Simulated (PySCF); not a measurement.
C7H5F2N3 (SMILES Cn1nnc2c(F)c(F)ccc21)

```yaml
atoms:
  - { symbol: C, position_ang: [2.7349, -0.2390, 0.1823] }
  - { symbol: N, position_ang: [1.5018, 0.4871, 0.1725] }
  - { symbol: N, position_ang: [1.4664, 1.8137, 0.3095] }
  - { symbol: N, position_ang: [0.2778, 2.2444, 0.2636] }
  - { symbol: C, position_ang: [-0.5621, 1.1879, 0.0870] }
  - { symbol: C, position_ang: [-1.9512, 1.0875, -0.0367] }
  - { symbol: F, position_ang: [-2.7395, 2.1635, 0.0166] }
  - { symbol: C, position_ang: [-2.4746, -0.1771, -0.2174] }
  - { symbol: F, position_ang: [-3.8050, -0.3328, -0.3471] }
  - { symbol: C, position_ang: [-1.6758, -1.3269, -0.2713] }
  - { symbol: C, position_ang: [-0.3093, -1.2539, -0.1500] }
  - { symbol: C, position_ang: [0.2346, 0.0144, 0.0255] }
  - { symbol: H, position_ang: [2.8403, -0.8169, -0.7373] }
  - { symbol: H, position_ang: [3.5438, 0.4853, 0.2538] }
  - { symbol: H, position_ang: [2.7745, -0.9159, 1.0379] }
  - { symbol: H, position_ang: [-2.1722, -2.2737, -0.4105] }
  - { symbol: H, position_ang: [0.3087, -2.1357, -0.1882] }
```

Geometry: GFN2-xTB.

Computed with PBE0/pcSseg-1, SCF density, gas phase, non-relativistic (PySCF).

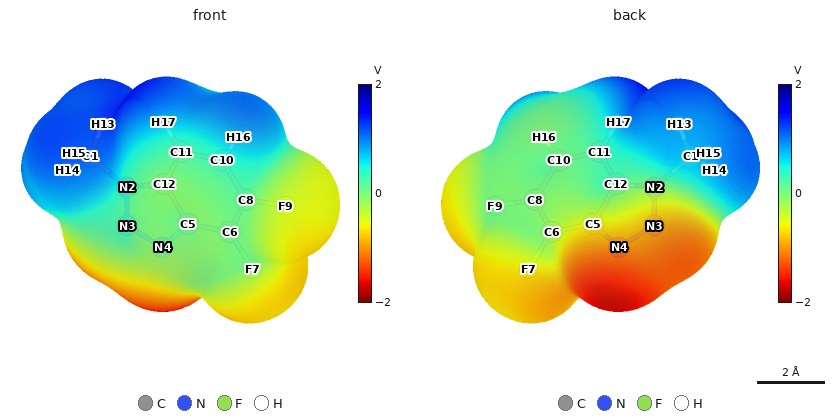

Figure 1. The electrostatic potential painted on the density surface at 0.001 e/bohr³, seen from the front and from behind; the colour scale runs from red (negative) to blue (positive).

**Where is the surface potential most negative and most positive?**

The most negative region (about −1.7 V) lies over N4, the most positive (about +1.4 V) over H17. N4 is a likely acceptor of a hydrogen bond.

**How polar is the molecule by this calculation?**

Its dipole moment is 5.98 D.

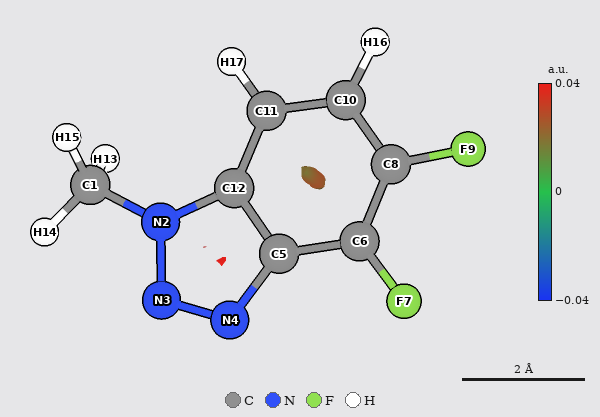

Figure 2. Non-covalent interaction (NCI) plot: the surface where the reduced density gradient is 0.5, for densities under 0.05 a.u., coloured by sign(λ₂)ρ; seen at an oblique angle.

**Which non-covalent interactions does the plot reveal?**

Inside the ring or cage of C5, C6, C8, C10, C11 and C12: steric crowding (red).

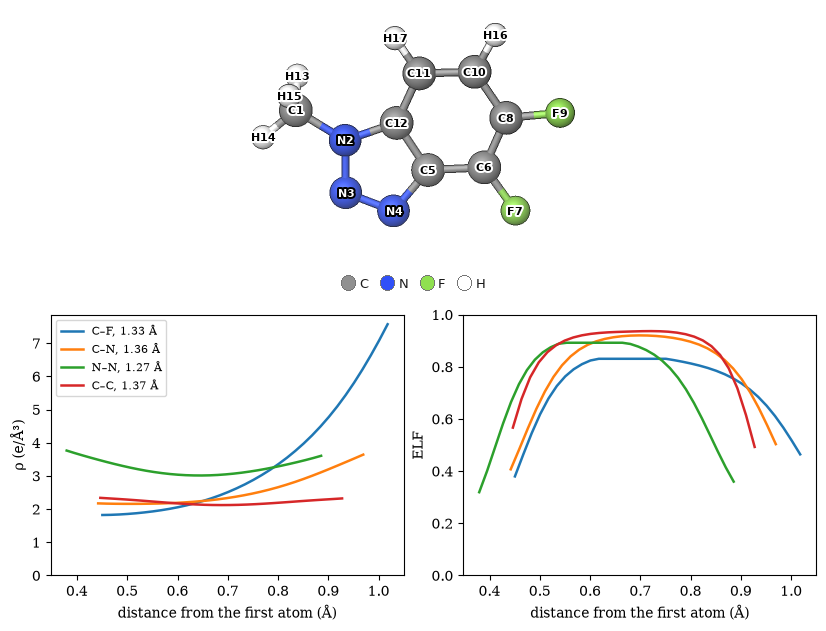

Figure 3. Electron density and ELF along straight lines between neighbouring atoms. The curves leave out the atomic cores. The structure is drawn too.

**Compare the contacts.**

C–F (1.33 Å): ρ is about 2.3 e/Å³ halfway; the ELF peaks at about 0.85 between the atoms (a shared but strongly polarised pair).
C–N (1.36 Å): ρ at the midpoint is about 2.3 e/Å³; the ELF peaks at about 0.90 between the atoms, as expected for a covalent bond.
N–N (1.27 Å): the density is about 3 e/Å³ at the midpoint; the ELF peaks at about 0.90 between the atoms: localised, covalent bonding.
C–C (1.37 Å): the density is about 2.1 e/Å³ at the midpoint; the ELF peaks at about 0.95 between the atoms; localised, covalent bonding.

The PBE0/pcSseg-1 NMR shielding run behind this (17 atoms in its input) took 2.8 min (wall time) on one thread (processor not recorded).
